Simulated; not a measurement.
# Ga4N: what a guessed cell relaxes into, part 2 of 3

The task: take a trial cell of Ga4N to zero force and stress.

DFT PBE, scalar-relativistic, plane waves, PAW. Earlier steps stand in the parts before.

## Step 4: A loose first relaxation

Input file input.yaml:

```yaml
crystal:
  lattice:
    - [3.65754746, 0.0, 0.0]
    - [0.0, 3.65754746, 0.0]
    - [0.0, 0.0, 5.17255322]
  atoms:
    - { symbol: Ga, position: [0.5, 0.0, 0.25] }
    - { symbol: Ga, position: [0.0, 0.5, 0.75] }
    - { symbol: Ga, position: [0.5, 0.0, 0.75] }
    - { symbol: Ga, position: [0.0, 0.5, 0.25] }
    - { symbol: "N", position: [0.0, 0.0, 0.0] }
basis:
  ecutwfc: 420
kpoints:
  mp_grid: { grid: [6, 6, 4] }
hamiltonian:
  xc: pbe
scf:
  occupations: { method: gaussian, width: 0.1 }
  lower_state_search: "off"
output:
  forces: true
  stress: true
  eigenvalues: true
relax:
  adjacent_minimum: "off"
  f_tol: 0.04
  max_steps: 70
  cell: { stress_tol: 0.4 }
```

On the command line:

```bash
dft run input.yaml --threads 1 --pin off --max-ram 2048MiB --backend cpu --events-out ev --progress --plain --runs-dir out
```

The log of the run:

```text
Warning: RAYON_NUM_THREADS=1 ignored (pool sized by the plan → 1); use --threads N
Engine: dft, aarch64-unknown-linux-gnu
Pseudopotentials: kind: paw
Pseudopotential: Ga, paw, valence charge 13, recommended cutoff 420 eV (normal), Ga.paw
Pseudopotential: N, paw, valence charge 5, recommended cutoff 420 eV (normal), N.paw
Functional definition: PBE
  parameter kappa = 0.804
  parameter beta = 0.06672455060314922
  exchange = pbe_x(kappa = kappa, mu = beta*pi^2/3)
  correlation = pbe_c(beta = beta)
Crystal: 5 atoms, lattice volume = 69.197 Å³
Basis set: ecut = 420 eV, 1337 PW (Γ), exchange–correlation on 50×50×72 points (8 copies of the dense FFT grid, shifted against one another)
Bands: 35, of which v1, the nominal top of the filled ones, is band 29 counted from 1 (28 counted from 0)
Symmetry: 16 space group operations
Space group: P4/mmm (ITA 123), of the structure as read, at distance tolerance 4.1e-5 Å
k-points: 30 of 144
Non-local potential: Ga, projectors of the file, l = 0: 2, l = 1: 2, l = 2: 3, l = 3: 1
Non-local potential: N, projectors of the file, l = 0: 2, l = 1: 2, l = 2: 1
PAW form: soft (Blöchl's): semilocal exchange-correlation on the pseudo side does not see the compensation charge
PAW one-centre angular grid: Ga, 590 points (default); XC on 64 Gauss nodes
PAW one-centre angular grid: N, 110 points (default); XC on 64 Gauss nodes
Initial density: superposition of atomic densities (neutral atoms: chi_scale 0, normalization atom), corrected by the library's trained network
Initial wavefunctions: pseudopotential atomic-orbital guess
Functional: x = pbe(κ = 0.804, μ = 0.2195149727645171), c = pbe(β = 0.06672455060314922)
SCF iter   1: F=—  HF=-15512.786931 eV  |F-HF|=—  |Δ(HF+E_count)|=         —  Δρ=6.14e-3  dr2=4.70e-2  ethr=1.77e-3  ⟨swp⟩=5.8  Hψ=3710  notcnv=0
preconditioner: auto → Resta (q_TF=auto, 2.642 Å⁻¹)  ε∞=5.4  [insulator: Δε(μ)=0.165 eV  Ē_g=16.040 eV  σ=0.100 eV  W_gap=0.62  n_scr=20 (ndim 8)  ℏωp=33.7 eV  f_vac=0.000  D(μ)=0.97/eV (n_scr^D=2)  ε∞_Penn≈5.4]
SCF iter   2: F=—  HF=-15512.780038 eV  |F-HF|=—  |Δ(HF+E_count)|=   6.89e-3  Δρ=3.03e-3  dr2=1.16e-2  ethr=8.25e-5  ⟨swp⟩=1.2  Hψ=1303  notcnv=0
SCF iter   3: F=—  HF=-15512.778057 eV  |F-HF|=—  |Δ(HF+E_count)|=   1.98e-3  Δρ=5.38e-4  dr2=1.93e-4  ethr=2.03e-5  ⟨swp⟩=2.1  Hψ=1282  notcnv=0
SCF iter   4: F=—  HF=-15512.777970 eV  |F-HF|=—  |Δ(HF+E_count)|=   8.62e-5  Δρ=3.05e-4  dr2=5.17e-5  ethr=3.39e-7  ⟨swp⟩=2.0  Hψ=1860  notcnv=0
SCF iter   5: F=—  HF=-15512.777909 eV  |F-HF|=—  |Δ(HF+E_count)|=   6.18e-5  Δρ=9.02e-5  dr2=5.44e-6  ethr=9.08e-8  ⟨swp⟩=2.1  Hψ=1806  notcnv=0
SCF iter   6: F=—  HF=-15512.777909 eV  |F-HF|=—  |Δ(HF+E_count)|=   7.13e-8  Δρ=1.97e-5  dr2=2.93e-7  ethr=9.54e-9  ⟨swp⟩=2.8  Hψ=1777  notcnv=0
SCF iter   7: F=-15512.777909 eV  HF=-15512.777909 eV  |F-HF|=7.42e-10  |Δ(HF+E_count)|=   4.68e-8  Δρ=3.45e-6  dr2=1.12e-8  ethr=1.75e-10  ⟨swp⟩=7.7  Hψ=4193  notcnv=0
SCF 1 converged in 7 iterations: F = -15512.777909 eV  dr2 = 1.12e-8
relax step   1: F+E_penalty+E_count = -15512.77790862 eV  Δ(F+E_penalty+E_count) = +0.000e0 eV  max|allowed force component| = 1.212e0 eV/Å  Δτ_max = 0.0000 Å  P = +21.405 GPa  Ω = 69.197 Å³  (7 SCF iters, dr2 threshold 1.00e-7 eV, accepted)
Crystal: 5 atoms, lattice volume = 77.746 Å³
Basis set: ecut = 420 eV, 1499 PW (Γ), exchange–correlation on 50×50×72 points (8 copies of the dense FFT grid, shifted against one another)
Initial density: handed on by an earlier stage of this run
Initial wavefunctions: those handed on with the density
iter 1 solved again at ethr=1.16e-4 eV; its pass at ethr=3.10e-3 eV (dr2=6.61e-2 eV) is discarded
SCF iter   1: F=—  HF=-15513.557719 eV  |F-HF|=—  |Δ(HF+E_count)|=         —  Δρ=9.08e-3  dr2=6.66e-2  ethr=1.16e-4  ⟨swp⟩=1.4  Hψ=6137  notcnv=0
preconditioner: auto → Kerker (q_TF=auto, 2.591 Å⁻¹)  [metal: Δε(μ)=0.041 eV  Ē_g=15.583 eV  σ=0.100 eV  W_gap=0.23  n_scr=20 (ndim 8)  ℏωp=31.8 eV  f_vac=0.000  D(μ)=2.15/eV (n_scr^D=14)]
SCF iter   2: F=—  HF=-15513.546801 eV  |F-HF|=—  |Δ(HF+E_count)|=   1.09e-2  Δρ=4.88e-3  dr2=2.13e-2  ethr=1.16e-4  ⟨swp⟩=1.3  Hψ=1066  notcnv=0
SCF iter   3: F=—  HF=-15513.542334 eV  |F-HF|=—  |Δ(HF+E_count)|=   4.47e-3  Δρ=1.15e-3  dr2=1.87e-3  ethr=3.75e-5  ⟨swp⟩=2.0  Hψ=1929  notcnv=0
SCF iter   4: F=—  HF=-15513.541863 eV  |F-HF|=—  |Δ(HF+E_count)|=   4.71e-4  Δρ=7.32e-4  dr2=7.80e-4  ethr=3.29e-6  ⟨swp⟩=2.0  Hψ=1724  notcnv=0
SCF iter   5: F=—  HF=-15513.541755 eV  |F-HF|=—  |Δ(HF+E_count)|=   1.08e-4  Δρ=2.66e-4  dr2=1.50e-4  ethr=1.37e-6  ⟨swp⟩=2.7  Hψ=1891  notcnv=0
SCF iter   6: F=—  HF=-15513.541577 eV  |F-HF|=—  |Δ(HF+E_count)|=   1.78e-4  Δρ=7.56e-5  dr2=1.49e-5  ethr=2.63e-7  ⟨swp⟩=2.6  Hψ=1602  notcnv=0
SCF iter   7: F=-15513.541574 eV  HF=-15513.541574 eV  |F-HF|=2.76e-8  |Δ(HF+E_count)|=   3.26e-6  Δρ=1.34e-5  dr2=2.17e-7  ethr=8.77e-10  ⟨swp⟩=5.2  Hψ=5652  notcnv=0
SCF 2 converged in 7 iterations: F = -15513.541574 eV  dr2 = 2.17e-7
relax step   2: F+E_penalty+E_count = -15513.54157407 eV  Δ(F+E_penalty+E_count) = -7.637e-1 eV  max|allowed force component| = 4.274e-1 eV/Å  Δτ_max = 0.0206 Å  P = +6.531 GPa  Ω = 77.746 Å³  energy of the carried Pulay correction = -9.244e-3 eV  (7 SCF iters, dr2 threshold 5.00e-7 eV, accepted)
Crystal: 5 atoms, lattice volume = 82.162 Å³
Basis set: ecut = 420 eV, 1603 PW (Γ), exchange–correlation on 50×50×72 points (8 copies of the dense FFT grid, shifted against one another)
iter 1 solved again at ethr=2.60e-5 eV; its pass at ethr=3.10e-3 eV (dr2=1.48e-2 eV) is discarded
SCF iter   1: F=—  HF=-15513.693776 eV  |F-HF|=—  |Δ(HF+E_count)|=         —  Δρ=4.19e-3  dr2=1.50e-2  ethr=2.60e-5  ⟨swp⟩=1.6  Hψ=6007  notcnv=0
preconditioner: auto → Kerker (q_TF=auto, 2.567 Å⁻¹)  [metal: Δε(μ)=0.068 eV  Ē_g=15.298 eV  σ=0.100 eV  W_gap=0.34  n_scr=20 (ndim 8)  ℏωp=30.9 eV  f_vac=0.000  D(μ)=2.60/eV (n_scr^D=20)]
SCF iter   2: F=—  HF=-15513.691450 eV  |F-HF|=—  |Δ(HF+E_count)|=   2.33e-3  Δρ=2.38e-3  dr2=5.35e-3  ethr=2.60e-5  ⟨swp⟩=1.1  Hψ=1055  notcnv=0
SCF iter   3: F=—  HF=-15513.690236 eV  |F-HF|=—  |Δ(HF+E_count)|=   1.21e-3  Δρ=5.98e-4  dr2=4.87e-4  ethr=9.39e-6  ⟨swp⟩=2.0  Hψ=1880  notcnv=0
SCF iter   4: F=—  HF=-15513.689922 eV  |F-HF|=—  |Δ(HF+E_count)|=   3.15e-4  Δρ=3.78e-4  dr2=1.65e-4  ethr=8.54e-7  ⟨swp⟩=2.0  Hψ=1792  notcnv=0
SCF iter   5: F=—  HF=-15513.689866 eV  |F-HF|=—  |Δ(HF+E_count)|=   5.55e-5  Δρ=1.59e-4  dr2=1.91e-5  ethr=2.90e-7  ⟨swp⟩=2.0  Hψ=1902  notcnv=0
SCF iter   6: F=—  HF=-15513.689866 eV  |F-HF|=—  |Δ(HF+E_count)|=   4.87e-7  Δρ=7.49e-5  dr2=4.93e-6  ethr=3.35e-8  ⟨swp⟩=2.0  Hψ=1906  notcnv=0
SCF iter   7: F=-15513.689865 eV  HF=-15513.689865 eV  |F-HF|=7.09e-8  |Δ(HF+E_count)|=   2.25e-7  Δρ=1.68e-5  dr2=3.09e-7  ethr=8.77e-10  ⟨swp⟩=4.3  Hψ=4559  notcnv=0
SCF 3 converged in 7 iterations: F = -15513.689865 eV  dr2 = 3.09e-7
relax step   3: F+E_penalty+E_count = -15513.68986538 eV  Δ(F+E_penalty+E_count) = -1.483e-1 eV  max|allowed force component| = 1.374e-1 eV/Å  Δτ_max = 0.0166 Å  P = +1.672 GPa  Ω = 82.162 Å³  energy of the carried Pulay correction = -1.361e-2 eV  (7 SCF iters, dr2 threshold 5.00e-7 eV, accepted)
[... 12 lines left out ...]
relax step   4: F+E_penalty+E_count = -15513.73561201 eV  Δ(F+E_penalty+E_count) = -4.575e-2 eV  max|allowed force component| = 2.897e-2 eV/Å  Δτ_max = 0.0173 Å  P = -0.201 GPa  Ω = 84.456 Å³  energy of the carried Pulay correction = -1.578e-2 eV  (7 SCF iters, dr2 threshold 5.00e-7 eV, accepted)
[... 12 lines left out ...]
relax step   5: F+E_penalty+E_count = -15513.77854750 eV  Δ(F+E_penalty+E_count) = -4.294e-2 eV  max|allowed force component| = 2.940e-2 eV/Å  Δτ_max = 0.0000 Å  P = +0.483 GPa  Ω = 84.456 Å³  stress off target by 1.21e0 GPa  SCF on the basis re-selected at this cell (its energy is not comparable with the rows above)  (7 SCF iters)
[... 13 lines left out ...]
relax step   6: F+E_penalty+E_count = -15513.77863870 eV  Δ(F+E_penalty+E_count) = -9.120e-5 eV  max|allowed force component| = 8.396e-2 eV/Å  Δτ_max = 0.0207 Å  P = -0.153 GPa  Ω = 86.101 Å³  energy of the carried Pulay correction = -1.602e-3 eV  (7 SCF iters, dr2 threshold 5.00e-7 eV, accepted)
[... 11 lines left out ...]
relax step   7: F+E_penalty+E_count = -15513.78292765 eV  Δ(F+E_penalty+E_count) = -4.289e-3 eV  max|allowed force component| = 4.054e-3 eV/Å  Δτ_max = 0.0149 Å  P = -0.023 GPa  Ω = 85.501 Å³  energy of the carried Pulay correction = -1.003e-3 eV  (7 SCF iters, dr2 threshold 4.41e-7 eV, accepted)
iter 1 solved again at ethr=1.54e-8 eV; its pass at ethr=3.10e-3 eV (dr2=8.77e-6 eV) is discarded
SCF iter   1: F=—  HF=-15513.782481 eV  |F-HF|=—  |Δ(HF+E_count)|=         —  Δρ=4.48e-4  dr2=4.26e-6  ethr=1.54e-8  ⟨swp⟩=3.3  Hψ=6674  notcnv=0
preconditioner: auto → Kerker (q_TF=auto, 2.550 Å⁻¹)  [metal: Δε(μ)=0.041 eV  Ē_g=15.139 eV  σ=0.100 eV  W_gap=0.22  n_scr=20 (ndim 8)  ℏωp=30.3 eV  f_vac=0.000  D(μ)=2.29/eV (n_scr^D=16)]
SCF iter   2: F=—  HF=-15513.783572 eV  |F-HF|=—  |Δ(HF+E_count)|=   1.09e-3  Δρ=2.28e-4  dr2=1.09e-6  ethr=7.47e-9  ⟨swp⟩=2.0  Hψ=1252  notcnv=0
SCF iter   3: F=—  HF=-15513.783985 eV  |F-HF|=—  |Δ(HF+E_count)|=   4.13e-4  Δρ=1.58e-5  dr2=2.48e-8  ethr=1.91e-9  ⟨swp⟩=3.0  Hψ=1956  notcnv=0
SCF iter   4: F=—  HF=-15513.783986 eV  |F-HF|=—  |Δ(HF+E_count)|=   1.59e-6  Δρ=2.97e-6  dr2=8.30e-9  ethr=4.35e-11  ⟨swp⟩=2.0  Hψ=1906  notcnv=0
iter 5 did not close the SCF: its close was put off for the readings that it lacked (scf_convergence_deferred on its scf_iter line)
SCF iter   5: F=-15513.783986 eV  HF=-15513.783986 eV  |F-HF|=1.96e-10  |Δ(HF+E_count)|=   6.25e-9  Δρ=1.15e-6  dr2=2.44e-9  ethr=1.46e-11  ⟨swp⟩=2.7  Hψ=1892  notcnv=0
SCF iter   6: F=-15513.783986 eV  HF=-15513.783986 eV  |F-HF|=8.73e-11  |Δ(HF+E_count)|=  8.04e-10  Δρ=3.64e-7  dr2=2.26e-10  ethr=4.28e-12  ⟨swp⟩=2.4  Hψ=3297  notcnv=0
SCF 8 converged in 6 iterations: F = -15513.783986 eV  dr2 = 2.26e-10
relax step   8: F+E_penalty+E_count = -15513.78398632 eV  Δ(F+E_penalty+E_count) = -1.059e-3 eV  max|allowed force component| = 4.164e-3 eV/Å  Δτ_max = 0.0000 Å  P = -0.024 GPa  Ω = 85.501 Å³  stress off target by 1.17e-1 GPa  SCF on the basis re-selected at this cell (its energy is not comparable with the rows above)  (6 SCF iters)
basis re-selected at this cell: Δ(F+E_penalty+E_count) = -1.059e-3 eV, ΔP = -0.001 GPa vs the last step (what re-selecting the basis moved, of the pressure what is left beyond the Pulay correction that the steps carried, after the strain that the cell walked since its last selection, with what the two solves' SCF thresholds leave and, on support functions, any second-order correction that the steps lacked; it is no measure of the basis error at this ecutwfc). This SCF's stress stands 1.17e-1 GPa from its target on what of the cell is left free (relax.cell.stress_tol is 4.00e-1 GPa) and its largest allowed force component is 4.16e-3 eV/Å (relax.f_tol is 4.00e-2 eV/Å): within both
SCF converged after 6 iterations
Free energy (F): -15513.783986 eV
Harris-Foulkes:  -15513.783986 eV  (|F-HF|=8.73e-11)
Internal energy: -15513.772525 eV  (E = F + TS)
E sigma→0 (E₀):  -15513.778256 eV
Entropy (-TS):   -0.011461 eV (-2.292 meV/atom)
Fermi energy:    9.077023 eV
--- Per-component energies (eV) ---
  E_band       = -167.756580
  E_kinetic    = 582.514092
  E_local      = -7586.524191  (includes V_loc(G=0)·N_el)
  E_nonlocal   = 1737.000106
  E_hartree    = 3524.320878
  E_xc         = -335.998296
  E_vxc        = -306.796126  (∫ρ·V_xc dr)
  E_paw        = -8069.474031  (= ΣΔE_a)
  E_vpaw       = -1642.592392  (= ΣTr[D̂ρ^β])
  E_aug_tail   = -0.000429  (compensation charges beyond the density's cutoff)
  E_ewald      = -5365.610655
  E_smearing   = -0.011461  (= −TS)
  E_closure    = 0.000000  (closes the sum)
  Σ components = -15513.783986   (vs F -15513.783986, Δ=0.00e0)
--- Forces (eV/Å), atoms counted from 1 ---
  atom   1  Ga     0.00000000     0.00000000     0.00416430
  atom   2  Ga    -0.00000000     0.00000000    -0.00416430
  atom   3  Ga     0.00000000     0.00000000    -0.00416430
  atom   4  Ga    -0.00000000     0.00000000     0.00416430
  atom   5  N     -0.00000000    -0.00000000     0.00000000
  max |Σ_I F_I| component: 5.42e-19 eV/Å
--- Stress (GPa, compression-positive) ---
        0.021761       0.000000       0.000000
        0.000000       0.021761       0.000000
        0.000000       0.000000      -0.116845
  P = ⅓ Tr σ = -0.0244 GPa (-0.244 kbar)
--- Band table (eV; the first three rows and the last of 30) ---
  k-point 0: bands = ["-6.3398", "-6.1396", "-6.1195", "-6.0362", "-6.0027", "-5.9146", "-5.9146", "-5.8803", "-5.7845", "-5.7793", "-5.7793", "-5.6969", "-5.6969", "-5.6267", "-5.6267", "-5.5761", "-5.5730", "-5.5295", "-5.4287", "-5.4257", "-5.3561", "0.4214", "0.9169", "5.6557", "5.6557", "7.1611", "8.0668", "8.3687", "10.8219", "10.8219", "10.8621", "10.8621", "11.9926", "12.1396", "14.7030"]
  k-point 1: bands = ["-6.3277", "-6.1369", "-6.1222", "-6.0233", "-6.0017", "-5.8987", "-5.8955", "-5.8955", "-5.7996", "-5.7996", "-5.7505", "-5.6872", "-5.6872", "-5.6364", "-5.6364", "-5.5774", "-5.5754", "-5.5604", "-5.4283", "-5.4260", "-5.3282", "-0.3937", "1.9618", "5.7299", "5.7299", "6.5295", "8.3032", "9.1928", "9.8238", "9.8238", "10.2732", "11.8979", "11.8979", "13.3594", "14.3994"]
  k-point 2: bands = ["-6.3156", "-6.1321", "-6.1270", "-6.0261", "-5.9702", "-5.9320", "-5.8529", "-5.8529", "-5.8433", "-5.8433", "-5.6905", "-5.6699", "-5.6699", "-5.6538", "-5.6538", "-5.6273", "-5.5741", "-5.5722", "-5.4278", "-5.4265", "-5.2988", "-0.7856", "2.6497", "5.8109", "5.8109", "6.0087", "8.9786", "9.0784", "9.3915", "9.3915", "10.4261", "11.4478", "12.3649", "12.3649", "15.7726"]
  k-point 29: bands = ["-6.3367", "-6.0051", "-6.0051", "-5.9879", "-5.9879", "-5.9227", "-5.8855", "-5.8531", "-5.7299", "-5.7299", "-5.7292", "-5.7292", "-5.6563", "-5.6454", "-5.6419", "-5.6419", "-5.6392", "-5.6256", "-5.6047", "-5.6047", "-4.2211", "2.6508", "2.6508", "3.7190", "4.0851", "4.0851", "5.9635", "6.1553", "9.2791", "9.7783", "9.7783", "10.0749", "12.5566", "12.5566", "15.8879"]
--- Relaxed structure (6 steps of the walk, 6 accepted, 2 SCFs on fresh bases) ---
  F+E_penalty+E_count = -15513.78398632 eV   max|allowed force component| = 4.164e-3 eV/Å   (the final SCF, on the basis selected at the relaxed cell)
  cell:  # Å, volume = 85.5014 Å³
    - [3.7897659346489605, -6.005329816533078e-34, 0.0]
    - [-6.005329816533078e-34, 3.7897659346489605, 0.0]
    - [0.0, 0.0, 5.953173268173647]
  atoms:
    - { symbol: Ga, position: [0.49999999999999994, 4.031499604031039e-36, 0.2594011335294694] }
    - { symbol: Ga, position: [-2.4682650636924865e-36, 0.49999999999999994, 0.7405988664705304] }
    - { symbol: Ga, position: [0.49999999999999994, -5.430183140123455e-36, 0.7405988664705304] }
    - { symbol: Ga, position: [-1.645510042461647e-36, 0.49999999999999994, 0.2594011335294695] }
    - { symbol: N, position: [-4.113775106154133e-36, -8.227550212308272e-38, -3.3537083181075645e-19] }
```

It took 45 s on 1 thread of Arm Neoverse V1, shared host; peak memory 0.37 GiB.

The steps of the relaxation:

| step | E - E(step 1) (eV/cell) | largest force component (eV/Å) | pressure (GPa) | volume (Å³) |
| --- | --- | --- | --- | --- |
| 1 | 0.0000 | 1.2124 | 21.41 | 69.20 |
| 2 | -0.7637 | 0.4274 | 6.53 | 77.75 |
| 3 | -0.9120 | 0.1374 | 1.67 | 82.16 |
| 4 | -0.9577 | 0.0290 | -0.20 | 84.46 |
| 5 | -1.0006 | 0.0294 | 0.48 | 84.46 |
| 6 | -1.0007 | 0.0840 | -0.15 | 86.10 |
| 7 | -1.0050 | 0.0041 | -0.02 | 85.50 |
| 8 | -1.0061 | 0.0042 | -0.02 | 85.50 |

Step 1 is the start. Steps 5, 8 each repeat the geometry before them on a plane-wave basis chosen anew, so the energy can jump there without any move.

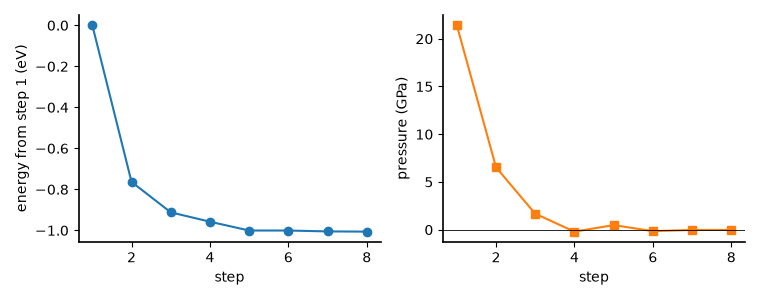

Energy and pressure along the relaxation.

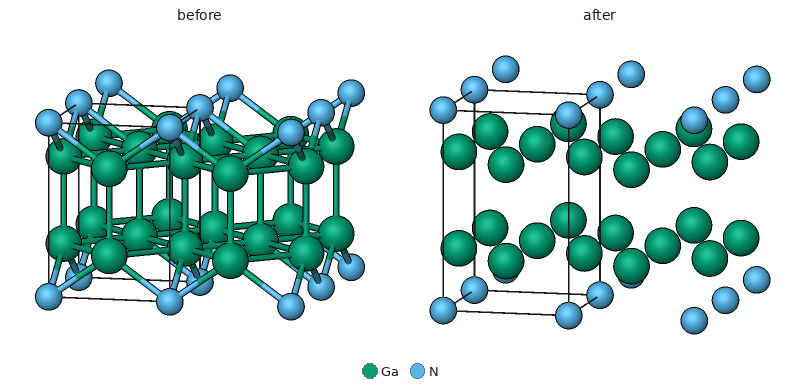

Before and after, at one scale.

|  | before | after | change |
| --- | --- | --- | --- |
| a (Å) | 3.658 | 3.790 | +3.6 % |
| b (Å) | 3.658 | 3.790 | +3.6 % |
| c (Å) | 5.173 | 5.953 | +15.1 % |
| volume (Å³/atom) | 13.84 | 17.10 | +23.6 % |
| shortest distance (Å) | 2.240 | 2.444 | +9.1 % |
| space group (0.01 Å) | P4/mmm | P4/mmm | same |

Forces and stress were held to the start's 16 operations: a distortion of lower symmetry was not tested.

(Part 2 of 3 ends here.)
